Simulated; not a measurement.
# Ge2WN4 (MoSi2N4-type monolayer): the gap up the ladder of methods

Aim: the gap of Ge2WN4 (MoSi2N4-type monolayer) at several levels of theory on one structure, with the time that each takes.

Main program and level: unnamed code; density functionals, hybrids and G0W0, plane waves, PAW.

### 1. Starting point

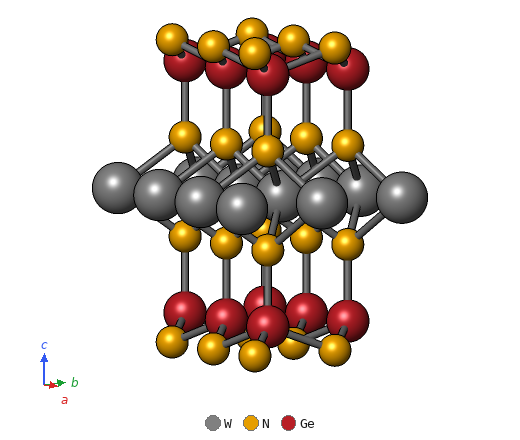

Start, viewed from the side, with the c axis up; tungsten grey, nitrogen orange, germanium red. 3×2×1 cells are drawn. Bonds to atoms that aren't drawn are left out. Some periodic images of atoms are drawn too.

The cell holds 7 atoms: 1 W, 4 N and 2 Ge. Cell: a = 3.023 Å, b = 3.023 Å, c = 38.000 Å, α = 90.0°, β = 90.0°, γ = 120.0°. Vacuum lies along c.

The structure was relaxed with PBE. The runs that relaxed it are not among those shown. Spin-orbit coupling is left out unless a step names it. The Coulomb interaction is cut off across the vacuum.

### 2. PBE on the 9×9×1 mesh

Levels along a band path, at the cheap level, show where the edges lie and whether the meshes to come will hold them.

This step: DFT, PBE, plane waves, PAW; PAW set soft_1.

Input file input.yaml:

```yaml
crystal:
  lattice:
    - [3.0225679901, 0.0, 0.0]
    - [-1.511283995, 2.6176206641, 0.0]
    - [0.0, 0.0, 38.0]
  atoms:
    - { symbol: W, position: [0.0, 0.0, 0.5] }
    - { symbol: "N", position: [0.3333333333, 0.6666666667, 0.5320268673] }
    - { symbol: "N", position: [0.3333333333, 0.6666666667, 0.4679731327] }
    - { symbol: Ge, position: [0.3333333333, 0.6666666667, 0.5814330809] }
    - { symbol: Ge, position: [0.3333333333, 0.6666666667, 0.4185669191] }
    - { symbol: "N", position: [0.6666666667, 0.3333333333, 0.5976206751] }
    - { symbol: "N", position: [0.6666666667, 0.3333333333, 0.4023793249] }
  periodic: [true, true, false]
kpoints:
  mp_grid: { grid: [9, 9, 1] }
  band_path:
    path:
      - [0, 0, 0]
      - [0.5, 0, 0]
      - [0.3333333333333, 0.3333333333333, 0]
      - [0, 0, 0]
    npoints: 10
hamiltonian:
  xc: pbe
  pseudopotentials: { kind: paw, paw: { folder: soft_1 } }
scf:
  occupations: { method: fermi_dirac, width: 0.02 }
  n_extra_bands: 6
output:
  eigenvalues: true
  write_density: true
  write_potential: true
  elf: true
  volumetric_format: npy
```

Run with:

```
$ dft run input.yaml --threads 4 --pin off --max-ram 17510MiB --backend cpu --events-out ev --progress --plain --runs-dir out
```

Numbers of over 12 decimals in the logs are rounded to 6 here.

What it wrote:

```text
scf.n_extra_bands = 6 over 31 filled bands (N_el = 62.0): the run solves 37 bands
Engine: dft, aarch64-unknown-linux-gnu
Pseudopotentials: kind: paw
Pseudopotential: W, paw, valence charge 14, recommended cutoff 420 eV (normal), soft_1/W.paw
Pseudopotential: N, paw, valence charge 5, recommended cutoff 420 eV (normal), soft_1/N.paw
Pseudopotential: Ge, paw, valence charge 14, recommended cutoff 420 eV (normal), soft_1/Ge.paw
Functional definition: PBE
  parameter kappa = 0.804
  parameter beta = 0.066725
  exchange = pbe_x(kappa = kappa, mu = beta*pi^2/3)
  correlation = pbe_c(beta = beta)
Crystal: 7 atoms, lattice volume = 300.654 Å³
Basis set: ecut = 420 eV, 5767 PW (Γ)
Bands: 37, of which v1, the nominal top of the filled ones, is band 31 counted from 1 (30 counted from 0)
Symmetry: 12 space group operations
Space group: P-6m2 (ITA 187), of the structure as read, at distance tolerance 6.7e-5 Å
k-points: 12 of 81 (time reversal used)
Non-local potential: W, projectors of the file, l = 0: 3, l = 1: 2, l = 2: 2, l = 3: 1
Non-local potential: N, projectors of the file, l = 0: 2, l = 1: 2, l = 2: 1
Non-local potential: Ge, projectors of the file, l = 0: 2, l = 1: 2, l = 2: 3, l = 3: 1
PAW form: soft (Blöchl's): semilocal exchange-correlation on the pseudo side does not see the compensation charge
PAW one-centre angular grid: W, 590 points (default); XC on 64 Gauss nodes
PAW one-centre angular grid: N, 110 points (default); XC on 64 Gauss nodes
PAW one-centre angular grid: Ge, 590 points (default); XC on 64 Gauss nodes
Initial density: superposition of atomic densities (neutral atoms: chi_scale 0, normalization atom)
Initial wavefunctions: pseudopotential atomic-orbital guess
Functional: x = pbe(κ = 0.804, μ = 0.219515), c = pbe(β = 0.066725)
SCF iter   1: F=—  HF=-20520.327316 eV  |F-HF|=—  |Δ(HF+E_count)|=         —  Δρ=8.75e-2  dr2=2.60e1  ethr=3.10e-3  ⟨swp⟩=13.2  Hψ=3034  notcnv=0
preconditioner: auto → Resta (q_TF=auto, 2.097 Å⁻¹)  ε∞=1.8  [insulator: Δε(μ)=1.401 eV  Ē_g=17.723 eV  σ=0.020 eV  W_gap=1.00  n_scr=24 (ndim 8)  ℏωp=15.7 eV  f_vac=0.715  D(μ)=0.00/eV (n_scr^D=0)  ε∞_Penn≈1.8  vacuum switching on, ρ_ref=2.3e-2 e/Å³]
SCF iter   2: F=—  HF=-20514.704256 eV  |F-HF|=—  |Δ(HF+E_count)|=    5.62e0  Δρ=4.56e-2  dr2=7.64e0  ethr=3.10e-3  ⟨swp⟩=5.2  Hψ=1547  notcnv=0  defer=20
SCF iter   3: F=—  HF=-20513.474380 eV  |F-HF|=—  |Δ(HF+E_count)|=    1.23e0  Δρ=1.64e-2  dr2=8.83e-1  ethr=3.10e-3  ⟨swp⟩=4.8  Hψ=1087  notcnv=0  defer=14
SCF iter   4: F=—  HF=-20513.379512 eV  |F-HF|=—  |Δ(HF+E_count)|=   9.49e-2  Δρ=8.69e-3  dr2=1.22e-1  ethr=1.42e-3  ⟨swp⟩=4.1  Hψ=861  notcnv=0  defer=16
SCF iter   5: F=—  HF=-20513.392289 eV  |F-HF|=—  |Δ(HF+E_count)|=   1.28e-2  Δρ=3.82e-3  dr2=5.53e-2  ethr=1.97e-4  ⟨swp⟩=4.8  Hψ=1064  notcnv=0  defer=16
SCF iter   6: F=—  HF=-20513.382960 eV  |F-HF|=—  |Δ(HF+E_count)|=   9.33e-3  Δρ=6.79e-4  dr2=1.98e-3  ethr=8.93e-5  ⟨swp⟩=3.8  Hψ=857  notcnv=0  defer=16
SCF iter   7: F=—  HF=-20513.382995 eV  |F-HF|=—  |Δ(HF+E_count)|=   3.50e-5  Δρ=2.86e-4  dr2=1.93e-4  ethr=3.20e-6  ⟨swp⟩=3.6  Hψ=1131  notcnv=0  defer=16
SCF iter   8: F=—  HF=-20513.383049 eV  |F-HF|=—  |Δ(HF+E_count)|=   5.39e-5  Δρ=8.65e-5  dr2=2.12e-5  ethr=3.12e-7  ⟨swp⟩=3.6  Hψ=1060  notcnv=0  defer=16
SCF iter   9: F=—  HF=-20513.383196 eV  |F-HF|=—  |Δ(HF+E_count)|=   1.47e-4  Δρ=2.38e-5  dr2=1.43e-6  ethr=3.43e-8  ⟨swp⟩=3.2  Hψ=972  notcnv=0  defer=16
SCF iter  10: F=-20513.383197 eV  HF=-20513.383197 eV  |F-HF|=7.00e-8  |Δ(HF+E_count)|=   5.61e-7  Δρ=6.44e-6  dr2=5.74e-8  ethr=1.61e-10  ⟨swp⟩=16.4  Hψ=2851  notcnv=0
SCF 1 converged in 10 iterations: F = -20513.383197 eV  dr2 = 5.74e-8
[...]
NSCF: frozen V_eff on 31 k-points
WARN: The output density's exchange-correlation potential varies sharply where the density is thin. Do not read a vacuum level from v_tot or v_xc, or from such a field of the output density. On a cell that repeats whose density bears no net charge and no dipole along the vacuum's axis use v_es (v_loc + v_h of the components); under efield.dipole_correction with no amplitude use v_es + v_field, which holds any externa [...]
SCF converged after 10 iterations
Free energy (F): -20513.383197 eV
Harris-Foulkes:  -20513.383197 eV  (|F-HF|=7.00e-8)
Internal energy: -20513.383197 eV  (E = F + TS)
E sigma→0 (E₀):  -20513.383197 eV
Fermi energy:    -4.688146 eV
--- Per-component energies (eV) ---
  E_band       = -1481.922808
  E_kinetic    = 1119.064710
  E_local      = -289221.544165  (includes V_loc(G=0)·N_el)
  E_nonlocal   = 560.778888
  E_hartree    = 143781.590464
  E_xc         = -645.754562
  E_vxc        = -659.508696  (∫ρ·V_xc dr)
  E_paw        = -13126.964909  (= ΣΔE_a)
  E_vpaw       = -843.898549  (= ΣTr[D̂ρ^β])
  E_aug_tail   = 0.003567  (compensation charges beyond the density's cutoff)
  E_ewald      = 137019.442809
  E_smearing   = -0.000000  (= −TS)
  E_closure    = -0.000000  (closes the sum)
  Σ components = -20513.383197   (vs F -20513.383197, Δ=0.00e0)
--- Band table (eV; the first three rows and the last of 12) ---
  k-point 0: bands = [... 27 lower, -8.1559, -8.1559, -7.4632, -5.3545, -3.5086, -3.4714, -2.3756, -2.3756, ... 2 higher]
  k-point 1: bands = [... 27 lower, -8.4631, -8.3535, -7.3248, -5.3694, -3.5035, -3.0414, -2.4052, -2.0417, ... 2 higher]
  k-point 2: bands = [... 27 lower, -8.8237, -8.7904, -7.4805, -6.1324, -3.0821, -2.5689, -2.4359, -1.5864, ... 2 higher]
  k-point 11: bands = [... 27 lower, -8.5317, -8.0670, -7.9045, -5.8864, -4.0349, -1.7353, -0.8860, -0.3013, ... 2 higher]
```

Run time: 12 s. Hardware: 4 threads of Arm Neoverse V1, shared host; peak memory 0.69 GiB.

The column dr2 measures how far the density is from self-consistency, as an energy; F and HF (Harris–Foulkes) agree once it is small.

This step gave:

```yaml
filled_bands: 31
gap: 1.261 eV
valence_top_at: k = (0.033, 0.033, 0.000)
conduction_bottom_at: K
least_direct_gap: 1.764 eV
cell_height: 38 Å
thickness_between_outer_atoms: 7.419 Å
ionisation_potential_top_face: 5.296 eV
electron_affinity_top_face: 4.035 eV
```

The gap is indirect, with the least direct gap 0.50 eV higher.

### 3. PBE+SOC on the 9×9×1 mesh

The many-body steps leave out spin-orbit coupling, so its effect is taken from a two-component run, with twice the bands.

This step: DFT, PBE with spin-orbit coupling, plane waves, PAW; PAW set soft_1.

input.yaml: that of step 2 with these lines changed.

```diff
@@ -25,11 +25,10 @@
   xc: pbe
-  pseudopotentials: { kind: paw, paw: { folder: soft_1 } }
+  pseudopotentials: { kind: paw_fr, paw: { folder: soft_1 } }
 scf:
   occupations: { method: fermi_dirac, width: 0.02 }
-  n_extra_bands: 6
+  n_extra_bands: 12
+magnetization:
+  noncollinear: true
+  spin_orbit: true
 output:
   eigenvalues: true
-  write_density: true
-  write_potential: true
-  elf: true
-  volumetric_format: npy
```

What it wrote:

```text
[...]
non-collinear run that drives no moment, with spin-orbit: no starting moment large enough to seed its density (crystal.atoms[].spin), no starting occupations that ask for one, no magnetisation constraint and no magnetic field, so the semilocal B_xc is pinned to zero
Crystal: 7 atoms, lattice volume = 300.654 Å³
Basis set: ecut = 420 eV, 5767 PW (Γ)
Bands: 74, of which v1, the nominal top of the filled ones, is band 62 counted from 1 (61 counted from 0)
Symmetry: 12 space group operations + 12 with time reversal
[...]
k-points: 12 of 81 (time reversal used)
Projection manifold: j_resolved (fully-relativistic pseudo-atomic orbitals)
[...]
site 2: m = (+0.0000, +0.0000, +0.0000) μB, |m| = 0.0000 μB  (R = 0.77 Å)
  site 3: m = (+0.0000, +0.0000, +0.0000) μB, |m| = 0.0000 μB  (R = 0.76 Å)
  site 4: m = (+0.0000, +0.0000, +0.0000) μB, |m| = 0.0000 μB  (R = 0.76 Å)
  site 5: m = (+0.0000, +0.0000, +0.0000) μB, |m| = 0.0000 μB  (R = 0.76 Å)
  site 6: m = (+0.0000, +0.0000, +0.0000) μB, |m| = 0.0000 μB  (R = 0.76 Å)
Free energy (F): -20538.190091 eV
[...]
Internal energy: -20538.190091 eV  (E = F + TS)
E sigma→0 (E₀):  -20538.190091 eV
Fermi energy:    -4.694159 eV
[...]
--- Band table (eV; the first three rows and the last of 12) ---
  k-point 0: bands = [... 58 lower, -7.4650, -7.4650, -5.3554, -5.3554, -3.5097, -3.5097, -3.4883, -3.4883, ... 8 higher]
  k-point 1: bands = [... 58 lower, -7.3274, -7.3274, -5.3702, -5.3702, -3.5140, -3.5140, -3.0437, -3.0437, ... 8 higher]
  k-point 2: bands = [... 58 lower, -7.4818, -7.4818, -6.1245, -6.1245, -3.1297, -3.1297, -2.5670, -2.5670, ... 8 higher]
  k-point 11: bands = [... 58 lower, -7.9115, -7.8773, -6.1006, -5.6548, -4.0527, -4.0362, -1.9690, -1.5203, ... 8 higher]
[key lines of the parts left out:]
SCF converged after 10 iterations
Magnetization: |M| = 0.0000 μB,  M = (+0.0000, +0.0000, +0.0000) μB
```

Wall time 86 s (4 threads); peak memory 2.1 GiB.

This step gave:

| Item | Value |
| --- | --- |
| filled bands | 62 |
| gap | 1.245 eV |
| valence top at | k = (0.033, 0.033, 0.000) |
| conduction bottom at | K |
| least direct gap | 1.602 eV |
| cell height | 38 Å |
| thickness between outer atoms | 7.419 Å |
| ionisation potential (top face) | 5.297 eV |
| electron affinity (top face) | 4.053 eV |

The gap stands −0.02 eV against PBE.

### 4. HSE06 on the 6×6×1 mesh

The screened hybrid is the usual rung above semilocal functionals: a quarter of exact exchange, cut off beyond a few ångström.

This step: DFT, HSE06, plane waves, PAW; PAW set soft_1.

input.yaml: that of step 3 with these lines changed.

```diff
@@ -15,20 +15,22 @@
 kpoints:
-  mp_grid: { grid: [9, 9, 1] }
+  mp_grid: { grid: [6, 6, 1] }
   band_path:
     path:
-      - [0, 0, 0]
-      - [0.5, 0, 0]
-      - [0.3333333333333, 0.3333333333333, 0]
-      - [0, 0, 0]
-    npoints: 10
+      - [0.0, 0.0, 0.0]
+      - [0.5, 0.0, 0.0]
+      - [0.3333333333, 0.3333333333, 0.0]
+      - [0.0333333333, 0.0333333333, 0.0]
+    npoints: 1
 hamiltonian:
-  xc: pbe
-  pseudopotentials: { kind: paw_fr, paw: { folder: soft_1 } }
+  xc: hse06
+  pseudopotentials: { kind: paw, paw: { folder: soft_1 } }
 scf:
-  occupations: { method: fermi_dirac, width: 0.02 }
-  n_extra_bands: 12
-magnetization:
-  noncollinear: true
-  spin_orbit: true
+  occupations: { method: fixed }
+  n_extra_bands: 6
+  convergence: { dr2_threshold: 1.0e-10 }
 output:
   eigenvalues: true
+  write_density: true
+  write_potential: true
+  elf: true
+  volumetric_format: npy
```

What it wrote:

```text
[...]
davidson cushion auto → on  (no smearing: the cushion is to keep the highest requested band from converging to the state above it; pin scf.eigensolver.cushion to override)
Crystal: 7 atoms, lattice volume = 300.654 Å³
Basis set: ecut = 420 eV, 5767 PW (Γ)
Bands: 37, of which v1, the nominal top of the filled ones, is band 31 counted from 1 (30 counted from 0)
Symmetry: 12 space group operations
[...]
k-points: 7 of 36 (time reversal used)
[...]
k-point 0: bands = [... 27 lower, -9.0116, -9.0116, -8.3331, -5.6785, -3.0714, -2.9729, -2.0388, -2.0388, ... 2 higher]
  k-point 1: bands = [... 27 lower, -9.6006, -9.4669, -8.2753, -6.2448, -2.9034, -2.2824, -2.1053, -1.2065, ... 2 higher]
  k-point 2: bands = [... 27 lower, -9.6452, -9.3091, -8.5317, -7.2347, -2.4017, -2.1814, -1.9916, -1.3780, ... 2 higher]
  k-point 6: bands = [... 27 lower, -9.5303, -9.1539, -8.9525, -6.3404, -4.0403, -1.2075, -0.2017, 0.2079, ... 2 higher]
  the weakly bound empty levels are not read free of the cell's end (exact_exchange)
[key lines of the parts left out:]
Free energy (F): -20515.649636 eV
Fermi energy:    -5.678467 eV
```

The job ended after 1.7 min (4 threads; peak memory 4.2 GiB; 6.3 min of CPU time).

This step gave:

* gap: 1.638 eV
* valence top at: Γ
* conduction bottom at: K
* least direct gap: 2.300 eV
* ionisation potential (top face): 5.678 eV
* electron affinity (top face): 4.040 eV

The gap stands +0.38 eV against PBE.

### 5. PBE0 on the 6×6×1 mesh

PBE0 differs from HSE06 by long-range exchange, so the pair shows what that tail is worth.

This step: DFT, PBE0, plane waves, PAW; PAW set soft_1.

input.yaml: that of step 4 with these lines changed.

```diff
@@ -24,3 +24,3 @@
 hamiltonian:
-  xc: hse06
+  xc: pbe0
   pseudopotentials: { kind: paw, paw: { folder: soft_1 } }
@@ -29,3 +29,2 @@
   n_extra_bands: 6
-  convergence: { dr2_threshold: 1.0e-10 }
 output:
```

What it wrote:

```text
[...]
Crystal: 7 atoms, lattice volume = 300.654 Å³
Basis set: ecut = 420 eV, 5767 PW (Γ)
Bands: 37, of which v1, the nominal top of the filled ones, is band 31 counted from 1 (30 counted from 0)
Symmetry: 12 space group operations
[...]
k-points: 7 of 36 (time reversal used)
[...]
k-point 0: bands = [... 27 lower, -9.3926, -9.3926, -8.7233, -6.0108, -2.7334, -2.6244, -1.6783, -1.6783, ... 2 higher]
  k-point 1: bands = [... 27 lower, -9.9945, -9.8546, -8.6624, -6.6095, -2.5555, -1.9188, -1.7421, -0.8343, ... 2 higher]
  k-point 2: bands = [... 27 lower, -10.0540, -9.7050, -8.9248, -7.6220, -2.0357, -1.8165, -1.6249, -1.0081, ... 2 higher]
  k-point 6: bands = [... 27 lower, -9.9308, -9.5581, -9.3521, -6.6810, -3.7267, -0.8345, 0.1843, 0.5879, ... 2 higher]
  the weakly bound empty levels are not read free of the cell's end (exact_exchange)
[key lines of the parts left out:]
Free energy (F): -20513.430978 eV
Fermi energy:    -6.010754 eV
```

It took 1.8 min on 4 threads; peak memory 4.2 GiB.

Numbers from this step:

```yaml
gap: 2.284 eV
valence_top_at: Γ
conduction_bottom_at: K
least_direct_gap: 2.954 eV
ionisation_potential_top_face: 6.011 eV
electron_affinity_top_face: 3.727 eV
```

The gap stands +1.02 eV against PBE.

[end of part 1 of 2]

[Paths, hosts, dates, memory and timing lines, banners, echoed tables and standing remarks are left out of the program output.]

[Logs are printed without paths, hosts, clocks, repeated set-up lines and the standing remarks that a program may print on its own settings, such as how far it seeks lower states.]

[Runs of the session that timed out or met a known fault of the program may be left out.]

[Cells called generated may have been cut or substituted from an entry of the Crystallography Open Database or the Materials Project.]

[Hosts, paths, dates, database ids (printed as entryN), source tags and the programs' standing remarks are cut or masked in the printed files.]
